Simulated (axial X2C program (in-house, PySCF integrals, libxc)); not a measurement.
Run report: TsH, relativistic diatomic calculation

TsH, single determinant with M_S = 0 and |Λ| = 0. Computed at this level: PBE0, spin-free X2C-1e, Ts dyall-cv3z, H dyall-v3z (cores contracted) (axial X2C program (in-house, PySCF integrals, libxc)).

### The input
```
{"zs": [117, 1], "q": 0, "bas": ["dyall-cv3z", "dyall-v3z"], "levels": ["PBE0", "HF", "r2SCAN0"], "cc": true, "r0": 1.97, "thr": -1.0, "nmax": 90, "npts": 10, "nst": 2, "ntry": 6}
```

The line is the task of a batch: nuclear charges, charge, bases, the levels to run, a first guess of the distance and further settings. This report covers PBE0 without spin-orbit coupling. The log is that of the reference distance 1.965 Å.

Hardware: 1 thread of Arm Neoverse N1, 16 GiB of memory available, shared host.

The run was one of a batch that the task file lists, launched with:
```bash
python <driver script> task.json out
```

### Log
```
spin-free X2C-1e  PBE0
basis functions 199  fitting functions 987  grid points 5071
iter        total energy     max residual
   1     -53051.235182523     6.35e-01
   2     -53051.237145688     4.05e-04
   3     -53051.237146517     1.09e-04
   4     -53051.237146610     6.60e-05
   5     -53051.237146678     1.74e-05
   6     -53051.237146681     7.26e-06
   7     -53051.237146682     9.62e-07
converged
one-electron -71020.09907005  Coulomb 18726.05280239  exact exchange -192.66192667  xc functional -596.03721377  nuclear repulsion 31.50826141
```

### The points of the curve

```tsv
R (Å)	E (hartree)	dipole (D; origin at the first atom, positive when the second is positive)	highest filled (eV)	lowest empty (eV)
1.647	−53051.233854	−0.43	−7.06	−1.00
1.710	−53051.239747	−0.48	−7.06	−1.23
1.788	−53051.242656	−0.54	−7.06	−1.52
1.847	−53051.242344	−0.58	−7.06	−1.75
1.906	−53051.240386	−0.61	−7.06	−1.98
1.965	−53051.237147	−0.64	−7.06	−2.20
2.034	−53051.232126	−0.66	−7.06	−2.45
2.103	−53051.226126	−0.69	−7.07	−2.70
2.191	−53051.217455	−0.71	−7.08	−3.01
2.299	−53051.206033	−0.73	−7.09	−3.35
2.456	−53051.188939	−0.75	−7.10	−3.81
```

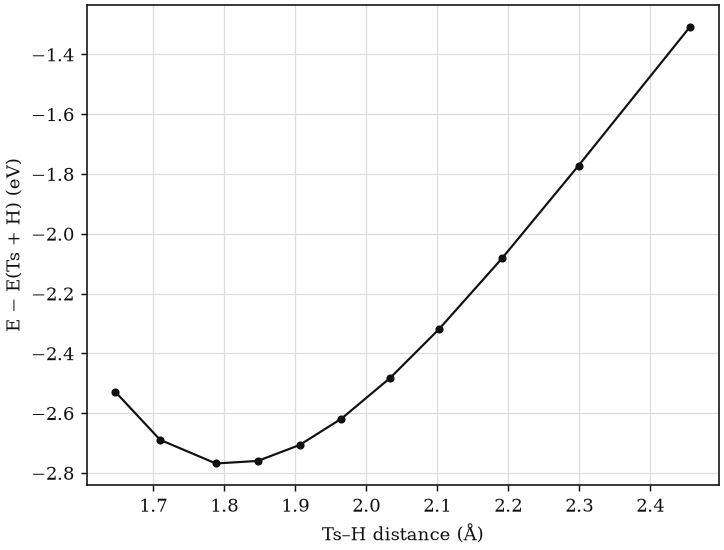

**Figure 1.** Energy at 11 bond lengths, for one set of occupations held fixed; the line joins the points. A polynomial of degree 6 through 9 points gives rₑ = 1.807 Å, ωₑ = 2019 cm⁻¹, ωₑxₑ = 27 cm⁻¹ and Bₑ = 5.139 cm⁻¹. The minimum lies 2.77 eV below Ts + H, each computed as one determinant at the same level.

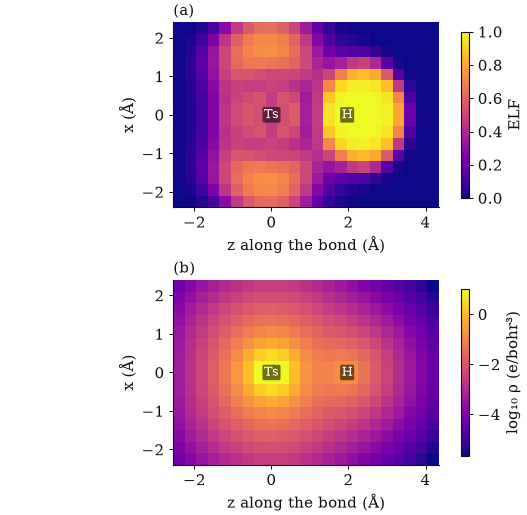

**Figure 2.** (a) electron localisation function; (b) electron density on a logarithmic scale, in a plane that holds the axis, at 1.97 Å, on points 0.3 Å apart (one half computed, the other mirrored); the structure near the nuclei is finer than these points.

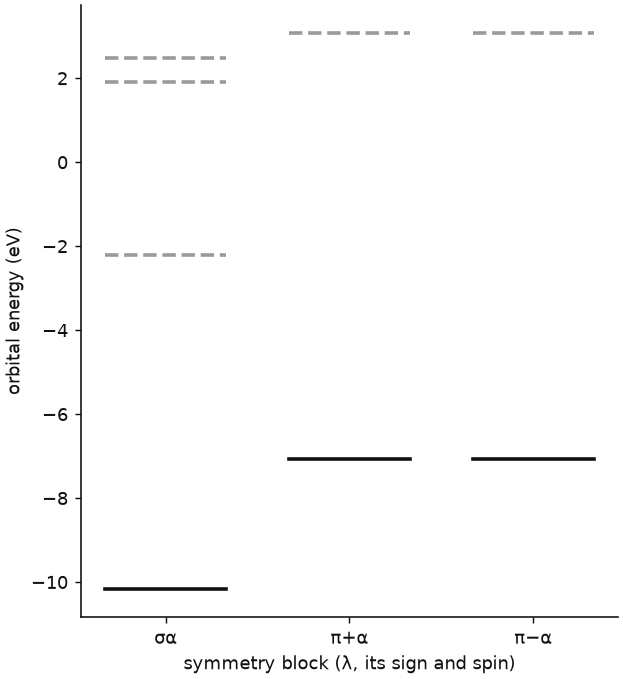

**Figure 3.** Orbital energies near the frontier at 1.97 Å, filled (solid) and empty (dashed); a label such as π−α means λ = −1 and α spin, and the β levels equal the α ones. The highest filled orbital (π−α; 98 % Ts p) lies at −7.06 eV, the lowest empty one (σα; 37 % Ts p, 36 % H s) at −2.20 eV.

### Results in brief

| quantity | value |
| --- | --- |
| outcome | converged |
| bond length rₑ | 1.807 Å |
| ωₑ | 2019 cm⁻¹ |
| energy at the minimum | −53051.24276 hartree |
| depth below the fragments | 2.77 eV |
| wall time | 5.3 s |
| peak memory | 0.57 GiB |
